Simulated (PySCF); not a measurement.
AtBr

```yaml
atoms:
  - { symbol: At, position_ang: [0.0000, 0.0000, -0.7018] }
  - { symbol: Br, position_ang: [0.0000, 0.0000, 1.8672] }
```

Core potentials replace the inner electrons of At.

Theory: PySCF 2.14.0, PBE0/cc-pVTZ(-PP), non-relativistic Hamiltonian with scalar-relativistic core potentials where named, at a bond length of 2.569 Å.

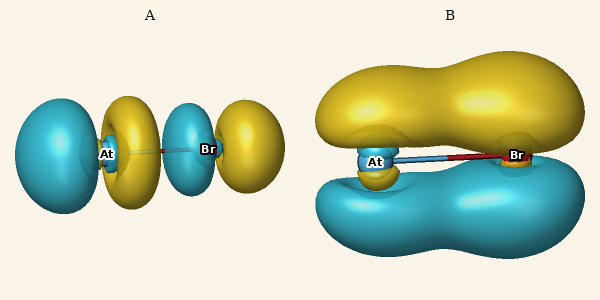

Figure 1. Two frontier orbitals, each drawn at the value that holds 80 % of its norm (yellow and cyan are the two phases), in no order; of a degenerate pair one member is drawn.

> Name the orbitals and rank them from lowest to highest energy.

Orbital B: π, occupied, −9.39 eV; bonding, with no node between the atoms.
Orbital A: σ, empty, −3.71 eV; shared between the atoms (At 60 %, Br 40 %).

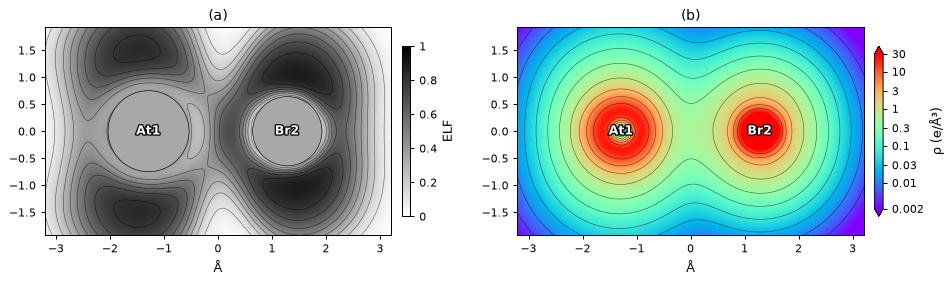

Figure 2. (a) electron localisation function; (b) electron density on a plane that holds the molecular axis. Grey discs cover the atomic cores in the ELF map.

> What do the fields say about this system?

Atoms in the plane: At and Br.
At–Br (2.57 Å): the density is about 0.55 e/Å³ at the midpoint; the ELF peaks at about 0.70 between the atoms.
The ELF also peaks beside At1 and Br2, away from the bonds: lone-pair regions.

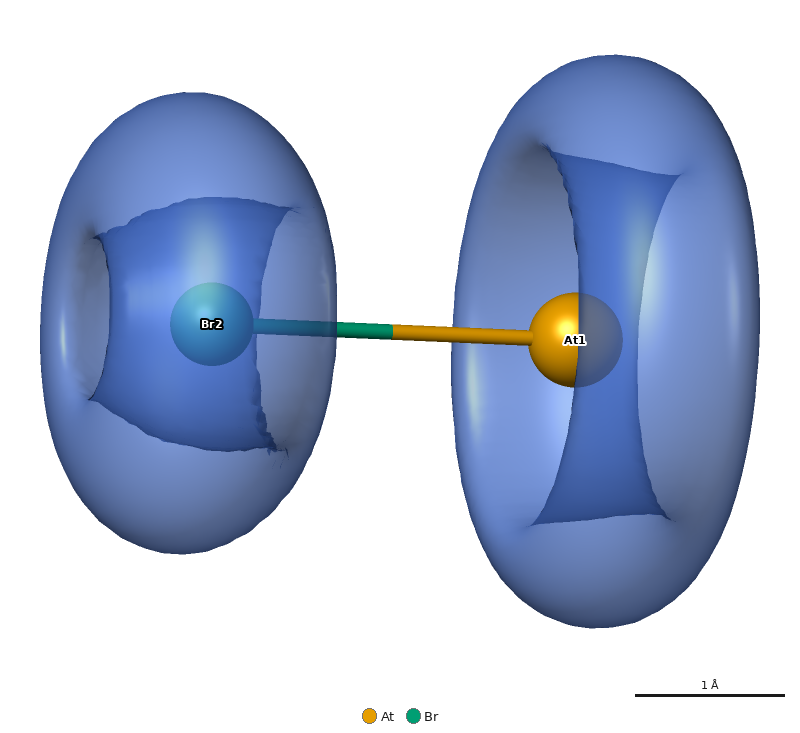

Figure 3. Isosurface of the electron localisation function at 0.75 (blue), seen from one side. Only the valence region is drawn (cores and ρ < 0.01 e/Å³ removed).

> Identify the bonds, lone pairs and shells in this picture.

The ELF exceeds this value in one ring or bowl of non-bonding electrons around At and one region wrapped around Br (its lone pairs, merged into a ring or cap).
